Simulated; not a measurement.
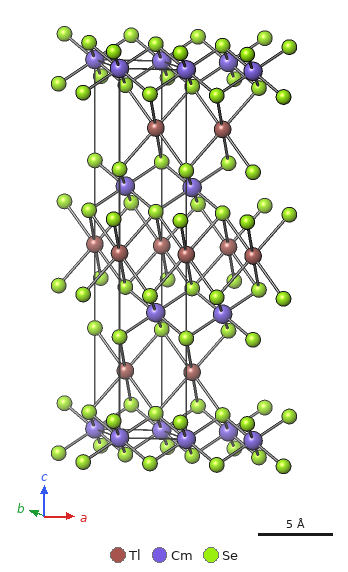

Starting structure of crystalline CmTlSe2 (built on the NaFeO2 type) (coarse preliminary run). The picture is a ball-and-stick view of the conventional cell (3 times the calculation's cell), repeated 2 × 1 × 1 with one cell outlined, seen slightly off an axis. Lengths and directions refer to the drawn axes.

Case: volume 38.242 Å^3/atom.

Level of theory: DFT PBE, scalar-relativistic, plane waves, PAW.

Input file:
```yaml
crystal:
  lattice:
    - [2.2887151745, 1.3213903221, 8.43006004]
    - [-2.2887151745, 1.3213903221, 8.43006004]
    - [0.0, -2.6427806442, 8.43006004]
  atoms:
    - { symbol: Tl, position: [0.5, 0.5, 0.5] }
    - { symbol: Cm, position: [0.0, 0.0, 0.0], spin: 7.43 }
    - { symbol: Se, position: [0.2732008387, 0.2732008387, 0.2732008387] }
    - { symbol: Se, position: [0.7267991613, 0.7267991613, 0.7267991613] }
basis:
  ecutwfc: 420
  ecutrho_ratio: 4
kpoints:
  mp_grid: { grid: [6, 6, 6] }
hamiltonian:
  xc: pbe
scf:
  occupations: { method: gaussian, width: 0.05 }
output:
  forces: true
  stress: true
  eigenvalues: true
  populations: true
magnetization:
  spin_polarized: true
relax:
  f_tol: 0.04
  max_steps: 40
  cell: { stress_tol: 0.4, fix: [volume] }
```

Run as
```bash
dft run input.yaml --threads 2 --pin off --max-ram 3072MiB --backend cpu --events-out ev --progress --plain --runs-dir out
```

### Predict the outcome.

The largest moves relative to the cell, 0.033 Å, are those of Se3 and Se4. Se3 goes along −c. Cm and Tl stay in place. The drawn cell changes at constant volume: a = b 4.577 → 4.562 Å (−0.3 %), c 25.290 → 25.465 Å (+0.7 %). Near-neighbour distances that change, for instance: Tl1–Se3 3.774 → 3.757 Å, Cm2–Se3 3.049 → 3.063 Å. The space group stays R-3m (No. 166). After 2 accepted moves (3 points after the start) the energy has fallen by 1.5 meV per atom. The largest force component goes from 0.14 to 0.00076 eV/Å. The pressure goes from −4.50 to −4.75 GPa. The SCF was repeated once at an unchanged geometry on a basis and grid sized afresh for the cell, which shifted the energy by less than 0.05 meV per atom at most. The run may lie on a higher electronic state than the lowest, so the end point isn't shown to be the ground-state structure. Cost: 110 s on 2 threads of Arm Neoverse N1, on a shared host, peak memory 0.67 GiB.

Final geometry:

```
Tl Cm Se
1.0
     2.28087    1.31686    8.48818
    -2.28087    1.31686    8.48818
     0.00000   -2.63372    8.48818
Tl Cm Se
1 1 2
Cartesian
  0.0000 0.0000 12.7323
  0.0000 -2.6337 8.4882
  0.0000 0.0000 6.9240
  0.0000 0.0000 18.5406
```
